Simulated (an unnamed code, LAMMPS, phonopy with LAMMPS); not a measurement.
## CuSi3 (Fm-3m): what fitted potentials make of the phonons

How near do fitted potentials come to DFT for the vibrations of CuSi3 (Fm-3m)?

Program: the unnamed code. Level of theory: DFT PBEsol, scalar-relativistic, plane waves, PAW (first level). Results are calculated unless marked as measured.

The structure was built from a prototype and need not be the compound's stable phase.

### Step 1. Set-up

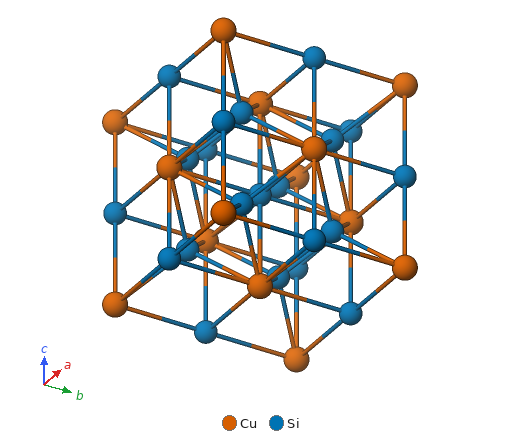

Start, viewed from a free direction; copper orange, silicon blue. This picture shows the conventional cell, with its axes. Some periodic images of atoms are drawn too.

### Step 2. A probe with smearing

A cheap run with smearing and empty bands tells whether the crystal has a gap, which sets the smearing width and the k meshes later on.

File input.yaml:

```yaml
crystal:
  lattice:
    - [-3.01151133, 0.0, 3.01151133]
    - [0.0, 3.01151133, 3.01151133]
    - [-3.01151133, 3.01151133, 0.0]
  atoms:
    - { symbol: Cu, position: [0.0, 0.0, 0.0] }
    - { symbol: Si, position: [0.5, 0.5, 0.5] }
    - { symbol: Si, position: [0.75, 0.75, 0.75] }
    - { symbol: Si, position: [0.25, 0.25, 0.25] }
kpoints:
  mp_grid: { grid: [6, 6, 6] }
hamiltonian:
  xc: pbesol
scf:
  occupations: { method: gaussian, width: 0.1 }
output:
  forces: true
  stress: true
  eigenvalues: true
```

Command:

```sh
$ dft run input.yaml --threads 2 --pin off --max-ram 5120MiB --backend cpu --events-out ev --progress --plain --runs-dir out
```

Numbers of over 12 decimals in the logs are rounded to 6 here.

The program printed:

```text
Engine: dft, aarch64-unknown-linux-gnu
Pseudopotentials: kind: paw
Pseudopotential: Cu, paw, valence charge 19, recommended cutoff 420 eV (normal), Cu.paw
Pseudopotential: Si, paw, valence charge 4, recommended cutoff 420 eV (normal), Si.paw
Functional definition: PBEsol
  exchange = pbesol_x
  correlation = pbesol_c
Crystal: 4 atoms, lattice volume = 54.624 Å³
Basis set: ecut = 420 eV, 1067 PW (Γ), exchange–correlation on 60×60×60 points (8 copies of the dense FFT grid, shifted against one another)
Bands: 20, of which v1, the nominal top of the filled ones, is band 16 counted from 1 (15 counted from 0)
Symmetry: 48 space group operations
Space group: Fm-3m (ITA 225), of the structure as read, at distance tolerance 3.8e-5 Å
k-points: 16 of 216
Non-local potential: Cu, projectors of the file, l = 0: 3, l = 1: 2, l = 2: 3, l = 3: 1
Non-local potential: Si, projectors of the file, l = 0: 2, l = 1: 2, l = 2: 2
[...]
E_closure    = 0.000000  (closes the sum)
  Σ components = -8451.856122   (vs F -8451.856122, Δ=0.00e0)
--- Forces (eV/Å), atoms counted from 1 ---
  atom   1  Cu    -0.00000000     0.00000000     0.00000000
  atom   2  Si     0.00000000     0.00000000    -0.00000000
  atom   3  Si    -0.00000000    -0.00000000     0.00000000
  atom   4  Si    -0.00000000     0.00000000     0.00000000
  max |Σ_I F_I| component: 3.24e-17 eV/Å
--- Stress (GPa, compression-positive) ---
        0.751754      -0.000000      -0.000000
       -0.000000       0.751754       0.000000
        0.000000      -0.000000       0.751754
  P = ⅓ Tr σ = 0.7518 GPa (7.518 kbar)
--- Band table (eV; the first three rows and the last of 16) ---
  k-point 0: bands = [... 12 lower, 10.1774, 10.1774, 11.2820, 11.6447, 11.6447, 11.6447, 13.8092, 13.8092]
  k-point 1: bands = [... 12 lower, 10.2251, 10.2251, 11.5059, 11.7344, 11.7344, 13.3426, 13.3934, 13.3934]
  k-point 2: bands = [... 12 lower, 10.1419, 10.1419, 10.9053, 10.9053, 11.8529, 14.5463, 14.8858, 14.8858]
  k-point 15: bands = [... 12 lower, 9.0374, 10.5433, 10.6617, 13.1054, 14.2253, 16.2606, 17.6887, 18.0144]
[key lines of the parts left out:]
SCF converged after 6 iterations
Free energy (F): -8451.856122 eV
Fermi energy:    12.072008 eV
```

The job ended after 0.74 s (2 threads of Arm Neoverse V1, shared host; peak memory 0.3 GiB).

Numbers from this step:

| Item | Value |
| --- | --- |
| pressure | 0.7518 GPa |
| volume per atom | 13.66 Å³ |
| gap on the k-mesh | 0 eV |

No gap opens on this mesh, so smearing is kept; the start stands at 0.75 GPa.

### Step 3. Relaxing the cell and atoms

Harmonic phonons need atoms free of forces, and the cell at zero pressure is wanted, so the reference level first brings cell and atoms to rest.

input.yaml, as its differences from that of step 2:

```diff
@@ -11,3 +11,3 @@
 kpoints:
-  mp_grid: { grid: [6, 6, 6] }
+  mp_grid: { grid: [10, 10, 10] }
 hamiltonian:
@@ -20 +20,10 @@
   eigenvalues: true
+  write_density: true
+  write_potential: true
+  elf: true
+  volumetric_format: npy
+relax:
+  adjacent_minimum: "off"
+  f_tol: 0.005
+  max_steps: 80
+  cell: { stress_tol: 0.05 }
```

The program printed:

```text
[...]
Crystal: 4 atoms, lattice volume = 54.624 Å³
Basis set: ecut = 420 eV, 1067 PW (Γ), exchange–correlation on 60×60×60 points (8 copies of the dense FFT grid, shifted against one another)
Bands: 20, of which v1, the nominal top of the filled ones, is band 16 counted from 1 (15 counted from 0)
Symmetry: 48 space group operations
[...]
k-points: 47 of 1000
[...]
SCF iter   1: F=—  HF=-8451.781105 eV  |F-HF|=—  |Δ(HF+E_count)|=         —  Δρ=4.80e-3  dr2=9.11e-3  ethr=1.77e-3  ⟨swp⟩=5.4  Hψ=4593  notcnv=0
[...]
SCF iter   6: F=-8451.777239 eV  HF=-8451.777239 eV  |F-HF|=2.34e-9  |Δ(HF+E_count)|=   2.16e-8  Δρ=3.33e-6  dr2=5.62e-9  ethr=3.23e-10  ⟨swp⟩=9.6  Hψ=6405  notcnv=0
SCF 1 converged in 6 iterations: F = -8451.777239 eV  dr2 = 5.62e-9
[...]
relax step   1: F+E_penalty+E_count = -8451.77723905 eV  Δ(F+E_penalty+E_count) = +0.000e0 eV  max|allowed force component| = 5.204e-18 eV/Å  Δτ_max = 0.0000 Å  P = +0.062 GPa  Ω = 54.624 Å³  (6 SCF iters, dr2 threshold 1.00e-7 eV, accepted)
[...]
relax step   2: F+E_penalty+E_count = -8451.77723756 eV  Δ(F+E_penalty+E_count) = +1.485e-6 eV  max|allowed force component| = 4.857e-17 eV/Å  Δτ_max = 0.0000 Å  P = +0.016 GPa  Ω = 54.646 Å³  energy of the carried Pulay correction = -6.962e-6 eV  (6 SCF iters, accepted)
[...]
relax step   3: F+E_penalty+E_count = -8451.77725083 eV  Δ(F+E_penalty+E_count) = -1.326e-5 eV  max|allowed force component| = 4.279e-17 eV/Å  Δτ_max = 0.0000 Å  P = +0.016 GPa  Ω = 54.646 Å³  stress off target by 1.63e-2 GPa  SCF on the basis re-selected at this cell (its energy is not comparable with the rows above)  (7 SCF iters)
basis re-selected at this cell: Δ(F+E_penalty+E_count) = -1.326e-5 eV, ΔP = -0.000 GPa vs the last step (what re-selecting the basis moved, of the pressure what is left beyond the Pulay correction that the steps carried, after the strain that the cell walked since its last selection, with what the two solves' SCF thresholds leave and, on support functions, any second-order correction that the steps lacked; it is no m [...]
SCF converged after 7 iterations
Free energy (F): -8451.777251 eV
[...]
Internal energy: -8451.772130 eV  (E = F + TS)
E sigma→0 (E₀):  -8451.774690 eV
Entropy (-TS):   -0.005121 eV (-1.280 meV/atom)
Fermi energy:    12.340635 eV
[...]
--- Stress (GPa, compression-positive) ---
        0.016317       0.000000      -0.000000
        0.000000       0.016317      -0.000000
        0.000000      -0.000000       0.016317
  P = ⅓ Tr σ = 0.0163 GPa (0.163 kbar)
--- Band table (eV; the first three rows and the last of 47) ---
  k-point 0: bands = [... 12 lower, 10.1857, 10.1857, 11.2890, 11.6153, 11.6153, 11.6153, 13.7928, 13.7928]
  k-point 1: bands = [... 12 lower, 10.2015, 10.2015, 11.4603, 11.7329, 11.7329, 12.7010, 13.4632, 13.4632]
  k-point 2: bands = [... 12 lower, 10.2106, 10.2106, 11.5498, 11.6000, 11.6000, 13.4925, 13.5131, 13.5131]
  k-point 46: bands = [... 12 lower, 9.0240, 10.8486, 11.2483, 12.4291, 13.4653, 16.2614, 17.8402, 17.9382]
--- Relaxed structure (2 steps of the walk, 2 accepted, 1 SCFs on fresh bases) ---
  F+E_penalty+E_count = -8451.77725083 eV   max|allowed force component| = 4.279e-17 eV/Å   (the final SCF, on the basis selected at the relaxed cell)
  cell:  # Å, volume = 54.6464 Å³
    - [-3.011923, 0, 3.011923]
    - [0, 3.011923, 3.011923]
    - [-3.011923, 3.011923, 0]
  atoms:
    - { symbol: Cu, position: [0, 0, 0] }
    - { symbol: Si, position: [0.5, 0.5, 0.5] }
    - { symbol: Si, position: [0.750000, 0.750000, 0.750000] }
    - { symbol: Si, position: [0.25, 0.25, 0.25] }
```

Elapsed: 5 s, on 2 threads; peak memory 0.36 GiB.

Little changed from the start: no atom moved by 0.005 Å and no cell edge by 0.1 %.

Worked out from the results:

| Property | Result |
| --- | --- |
| pressure | 0.01632 GPa |

### Step 4. Tight relaxation

Linear response wants forces and stress near zero, so the relaxation is tightened. Mesh or smearing change with it, which can move the cell a little.

input.yaml, the sections that differ from step 3:

```yaml
crystal:
  lattice:
    - [-3.0119229543, 0.0, 3.0119229543]
    - [0.0, 3.0119229543, 3.0119229543]
    - [-3.0119229543, 3.0119229543, 0.0]
  atoms:
    - { symbol: Cu, position: [0.0, 0.0, 0.0] }
    - { symbol: Si, position: [0.5, 0.5, 0.5] }
    - { symbol: Si, position: [0.75, 0.75, 0.75] }
    - { symbol: Si, position: [0.25, 0.25, 0.25] }
scf:
  occupations: { method: methfessel_paxton, width: 0.15 }
relax:
  adjacent_minimum: "off"
  f_tol: 0.001
  max_steps: 60
  cell: { stress_tol: 0.01 }
# kpoints, hamiltonian, output: as in step 3
```

The program printed:

```text
[...]
Crystal: 4 atoms, lattice volume = 54.646 Å³
Basis set: ecut = 420 eV, 1067 PW (Γ), exchange–correlation on 60×60×60 points (8 copies of the dense FFT grid, shifted against one another)
Bands: 20, of which v1, the nominal top of the filled ones, is band 16 counted from 1 (15 counted from 0)
Symmetry: 48 space group operations
[...]
k-points: 47 of 1000
[...]
SCF iter   1: F=—  HF=-8451.776869 eV  |F-HF|=—  |Δ(HF+E_count)|=         —  Δρ=4.72e-3  dr2=8.95e-3  ethr=1.77e-3  ⟨swp⟩=5.3  Hψ=4540  notcnv=0
[...]
SCF iter   6: F=-8451.773141 eV  HF=-8451.773141 eV  |F-HF|=3.73e-9  |Δ(HF+E_count)|=   5.55e-8  S|Δr|=    0.00e0  Δρ=4.03e-6  dr2=8.55e-9  ethr=3.23e-10  ⟨swp⟩=9.4  Hψ=6483  notcnv=0
SCF 1 converged in 6 iterations: F = -8451.773141 eV  dr2 = 8.55e-9
[...]
relax step   1: F+E_penalty+E_count = -8451.77314081 eV  Δ(F+E_penalty+E_count) = +0.000e0 eV  max|allowed force component| = 1.388e-17 eV/Å  Δτ_max = 0.0000 Å  P = -0.011 GPa  Ω = 54.646 Å³  (6 SCF iters, dr2 threshold 1.00e-7 eV, accepted)
[...]
relax step   2: F+E_penalty+E_count = -8451.77314227 eV  Δ(F+E_penalty+E_count) = -1.461e-6 eV  max|allowed force component| = 1.515e-16 eV/Å  Δτ_max = 0.0000 Å  P = -0.003 GPa  Ω = 54.642 Å³  energy of the carried Pulay correction = +1.269e-6 eV  (4 SCF iters, dr2 threshold 3.22e-10 eV, accepted)
[...]
relax step   3: F+E_penalty+E_count = -8451.77313966 eV  Δ(F+E_penalty+E_count) = +2.615e-6 eV  max|allowed force component| = 1.515e-16 eV/Å  Δτ_max = 0.0000 Å  P = -0.003 GPa  Ω = 54.642 Å³  stress off target by 3.16e-3 GPa  SCF on the basis re-selected at this cell (its energy is not comparable with the rows above)  (4 SCF iters)
basis re-selected at this cell: Δ(F+E_penalty+E_count) = +2.615e-6 eV, ΔP = +0.000 GPa vs the last step (what re-selecting the basis moved, of the pressure what is left beyond the Pulay correction that the steps carried, after the strain that the cell walked since its last selection, with what the two solves' SCF thresholds leave and, on support functions, any second-order correction that the steps lacked; it is no m [...]
SCF converged after 4 iterations
Stability not checked: this state was not tested for a lower state beside it, because cold or Methfessel-Paxton smearing, or corrected tetrahedra, fill the levels in a way that the test cannot read (fill_not_monotonic; see scf.lower_state_search)
Free energy (F): -8451.773140 eV
[...]
Internal energy: -8451.777017 eV  (E = F + TS)
E sigma→0 (E₀):  -8451.774109 eV
Entropy (-TS):   0.003878 eV (0.969 meV/atom)
Fermi energy:    12.350953 eV
[...]
--- Stress (GPa, compression-positive) ---
       -0.003163       0.000000       0.000000
       -0.000000      -0.003163      -0.000000
        0.000000      -0.000000      -0.003163
  P = ⅓ Tr σ = -0.0032 GPa (-0.032 kbar)
--- Band table (eV; the first three rows and the last of 47) ---
  k-point 0: bands = [... 12 lower, 10.1868, 10.1868, 11.2908, 11.6170, 11.6170, 11.6170, 13.7939, 13.7939]
  k-point 1: bands = [... 12 lower, 10.2028, 10.2028, 11.4619, 11.7345, 11.7345, 12.7025, 13.4643, 13.4643]
  k-point 2: bands = [... 12 lower, 10.2122, 10.2122, 11.5512, 11.6014, 11.6014, 13.4940, 13.5143, 13.5143]
  k-point 46: bands = [... 12 lower, 9.0261, 10.8504, 11.2496, 12.4306, 13.4667, 16.2629, 17.8418, 17.9398]
--- Relaxed structure (2 steps of the walk, 2 accepted, 1 SCFs on fresh bases) ---
[...]
cell:  # Å, volume = 54.6423 Å³
    - [-3.011848, 0, 3.011848]
    - [0, 3.011848, 3.011848]
    - [-3.011848, 3.011848, 0]
  atoms:
    - { symbol: Cu, position: [0, 0, 0] }
    - { symbol: Si, position: [0.500000, 0.500000, 0.500000] }
    - { symbol: Si, position: [0.750000, 0.750000, 0.750000] }
    - { symbol: Si, position: [0.250000, 0.250000, 0.250000] }
```

It took 4.8 s on 2 threads; peak memory 0.36 GiB.

Little changed from the start: no atom moved by 0.005 Å and no cell edge by 0.1 %.

Numbers from this step:

| Quantity | Value |
| --- | --- |
| pressure | -0.003163 GPa |

The pressure is down to 0.003 GPa, small enough for phonons.

### Step 5. Reference phonons by linear response

Linear response needs no supercell and no finite shift, so it serves as the reference.

File input.yaml:

```yaml
crystal:
  lattice:
    - [-3.0118476, 0.0, 3.0118476]
    - [0.0, 3.0118476, 3.0118476]
    - [-3.0118476, 3.0118476, 0.0]
  atoms:
    - { symbol: Cu, position: [0.0, 0.0, 0.0] }
    - { symbol: Si, position: [0.5, 0.5, 0.5] }
    - { symbol: Si, position: [0.75, 0.75, 0.75] }
    - { symbol: Si, position: [0.25, 0.25, 0.25] }
kpoints:
  mp_grid: { grid: [8, 8, 8] }
hamiltonian:
  xc: pbesol
scf:
  occupations: { method: fermi_dirac, width: 0.1 }
output:
  eigenvalues: true
phonons:
  method: dfpt
  qmesh: [2, 2, 2]
  temperatures: { t_max: 1000, t_step: 50 }
  qpath:
    path:
      - [[0.0, 0.0, 0.0], [0.0, 0.5, 0.5], [0.0, 0.625, 0.375]]
      - [[-0.375, 0.375, 0.0], [0.0, 0.0, 0.0], [0.0, 0.5, 0.0], [-0.25, 0.5, 0.25], [0.0, 0.5, 0.5]]
    npoints: 12
```

The program printed:

```text
[...]
Crystal: 4 atoms, lattice volume = 54.642 Å³
Basis set: ecut = 420 eV, 1067 PW (Γ), exchange–correlation on 60×60×60 points (8 copies of the dense FFT grid, shifted against one another)
Bands: 20, of which v1, the nominal top of the filled ones, is band 16 counted from 1 (15 counted from 0)
Symmetry: 48 space group operations
k-points: 29 of 512
[...]
SCF iter   1: F=—  HF=-8451.805258 eV  |F-HF|=—  |Δ(HF+E_count)|=         —  Δρ=5.25e-3  dr2=1.12e-2  ethr=1.77e-3  ⟨swp⟩=5.3  Hψ=2835  notcnv=0
[...]
SCF iter   9: F=-8451.800806 eV  HF=-8451.800806 eV  |F-HF|=1.82e-12  |Δ(HF+E_count)|=  2.73e-11  Δρ=6.03e-8  dr2=1.65e-12  ethr=1.00e-12  ⟨swp⟩=5.8  Hψ=2528  notcnv=0
SCF 1 converged in 9 iterations: F = -8451.800806 eV  dr2 = 1.65e-12
[...]
phonons: the bands overlap, so this run is a metal and interpolates without the dipole-dipole term. If the crystal is really an insulator or semiconductor, its LO-TO splitting is missing
NSCF: frozen V_eff on 29 k-points
[...]
DFPT response loops at q = (0, 0, 0) (fractional): preconditioner auto → Kerker (q_TF=auto, 2.482 Å⁻¹) (partly filled bands, converged f_vac=0.000); β = 1.00, the filter's whole step (`scf.mixing.beta` (0.50) is not read by the response loops under this deck's `scf.mixing.preconditioner`; to damp them name `kerker` or `kerker_dos`, under which they read `scf.mixing.beta`, and type it under 1.00, their step now; both keys bind the ground state too); Broyden in place of MSR1
[...]
SCF converged after 9 iterations
Free energy (F): -8451.800806 eV
[...]
Internal energy: -8451.745029 eV  (E = F + TS)
E sigma→0 (E₀):  -8451.772918 eV
Entropy (-TS):   -0.055777 eV (-13.944 meV/atom)
Fermi energy:    12.216060 eV
[...]
--- Band table (eV; the first three rows and the last of 29) ---
  k-point 0: bands = [... 12 lower, 10.1820, 10.1820, 11.2856, 11.6151, 11.6151, 11.6151, 13.7965, 13.7965]
  k-point 1: bands = [... 12 lower, 10.2037, 10.2037, 11.4641, 11.7570, 11.7570, 13.0260, 13.3849, 13.3849]
  k-point 2: bands = [... 12 lower, 10.1958, 10.1958, 11.3341, 11.3341, 11.6641, 13.7764, 13.9083, 13.9083]
  k-point 28: bands = [... 12 lower, 9.0373, 11.5455, 11.5455, 12.0238, 12.6051, 16.2688, 17.9078, 18.0625]
--- Phonons (Γ-DFPT): 3 representative perturbations + reference (Σ response iterations 10) ---
  ASR residual: 2.432e-5 → 0.000e0 eV/Å²; symmetrization residual: 1.098e-6 eV/Å²
  ASR residual per site (eV/Å²): 6.94e-6 1.10e-5 2.43e-5 2.43e-5
  Γ frequencies (cm⁻¹): 0.00 0.00 0.00 133.00 133.00 133.00 164.19 164.19 164.19 207.73 207.73 207.73
--- Phonons (arbitrary-q DFPT): 3 irreducible q on the 2×2×2 mesh ---
  q = [0.0000, 0.0000, 0.0000] (star 1, of the zone-centre solve; hermiticity 7.16e-7, symmetrization 2.07e-12): 0.00 0.00 0.00 133.00 133.00 133.00 164.19 164.19 164.19 207.73 207.73 207.73
  q = [0.0000, 0.0000, -0.5000] (star 4, 3 solved perturbations on 150 of 512 k-point pairs; hermiticity 2.08e-7, symmetrization 1.43e-12): -81.96 -56.43 -56.43 22.55 22.55 53.56 157.53 178.74 178.74 224.39 226.85 226.85
  q = [0.0000, -0.5000, -0.5000] (star 3, 6 solved perturbations in 462 linear systems a pass and spin channel, the states on 95 of 512 k-point pairs; hermiticity 1.34e-6, symmetrization 1.65e-12): -105.31 -105.31 56.55 94.69 106.77 106.77 129.84 129.84 141.27 232.24 247.55 247.55
  sum rule: each row above includes the acoustic sum rule's correction from the zone centre's row sums; it moved no ω² by more than (0.49 cm⁻¹)²
  mesh force constants: q→R imaginary residual 4.12e-17; ASR residual 2.432e-5 → 0.000e0 eV/Å²; symmetrization residual 3.109e-15 eV/Å²
  interpolated dispersion: 74 rows × 12 modes
  density of states and harmonic sums: on the 18×18×18 q-mesh, interpolated from the force constants of a 2×2×2 supercell (no non-analytic term)
  largest difference from the sums on the solved wave vectors: F 7.05e-2 eV, S 7.33e-5 and C_V 7.82e-6 eV/K
  zero-point energy: 0.087361 eV/cell   skipped modes (ω ≤ 0): 499, of them read as no rigid motion or as one in doubt: 496 (2.656e0 modes/cell left out, lowest -105.31 cm⁻¹)   left out of the sums: 2.21e-1 of the cell's modes: C_V's classical limit lies that fraction below 3 k_B per atom; for a crystal, a wire or a layer, F and S can be off by more, and a phonons.interpolated_qmesh denser along its periods is the remedy for the sampling
```

Elapsed: 66 s, on 2 threads; peak memory 0.71 GiB; 2.2 min of CPU time.

Numbers from this step:

| Property | Result |
| --- | --- |
| sum-rule residual before enforcement | 2.43e-5 eV/Å² |
| lowest frequency on the path | -105.3 cm⁻¹ |
| share of modes beyond 3i cm⁻¹ on the dense interpolated mesh | 0.2225 |
| highest optical zone-centre mode (no LO-TO term) | 207.7 cm⁻¹ |
| lowest optical zone-centre mode | 133 cm⁻¹ |
| lowest mode on the q mesh (acoustic ones at the zone centre apart) | -105.3 cm⁻¹ |

Frequencies (cm⁻¹) at each irreducible wavevector; negative means imaginary. Frequencies by wavevector:

```tsv
q (fractions)	star	mode 1	mode 2	mode 3	mode 4	mode 10	mode 11	mode 12
0 0 0	1	0	0	0	133	207.7	207.7	207.7
0 0 -0.5	4	-81.96	-56.43	-56.43	22.55	224.4	226.8	226.8
0 -0.5 -0.5	3	-105.3	-105.3	56.55	94.69	232.2	247.6	247.6
```

No LO-TO term; unit eigenvectors of the mass-weighted matrix. Modes at Γ, with each element's share of the kinetic energy:

```tsv
mode	frequency (cm⁻¹)	symmetry	Cu %	Si %
1	0.0	T1u	43	57
2	0.0	T1u	43	57
3	0.0	T1u	43	57
4	133.0	T1u	56	44
5	133.0	T1u	56	44
6	133.0	T1u	56	44
7	164.2	T2g	0	100
8	164.2	T2g	0	100
9	164.2	T2g	0	100
10	207.7	T1u	1	99
11	207.7	T1u	1	99
12	207.7	T1u	1	99
```

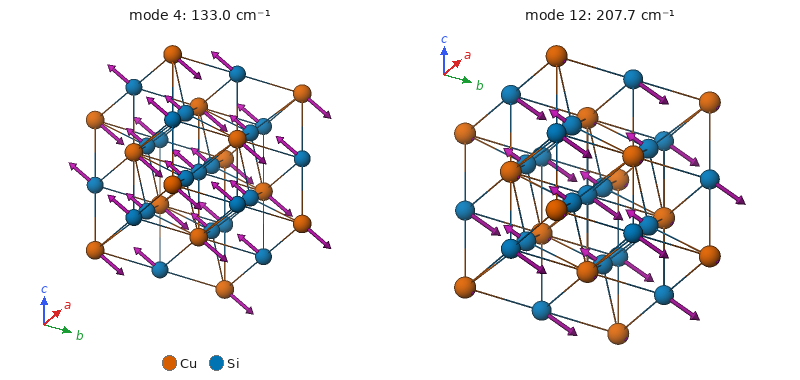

Displacement patterns of modes 4 and 12 at Γ; arrows are exaggerated. Some periodic images of atoms are drawn too.

The lowest mode on the 2×2×2 mesh, acoustic ones at Γ apart, is imaginary, 105i cm⁻¹.

(Part 1 of 3 ends here.)

[Host names and launcher messages were left out of these logs when they were recorded.]

[Logs are printed without paths, hosts, clocks, repeated set-up lines and the standing remarks that a program may print on its own settings, such as how far it seeks lower states.]

[Hosts, paths, dates, database ids (printed as entryN), source tags and the programs' standing remarks are cut or masked in the printed files.]
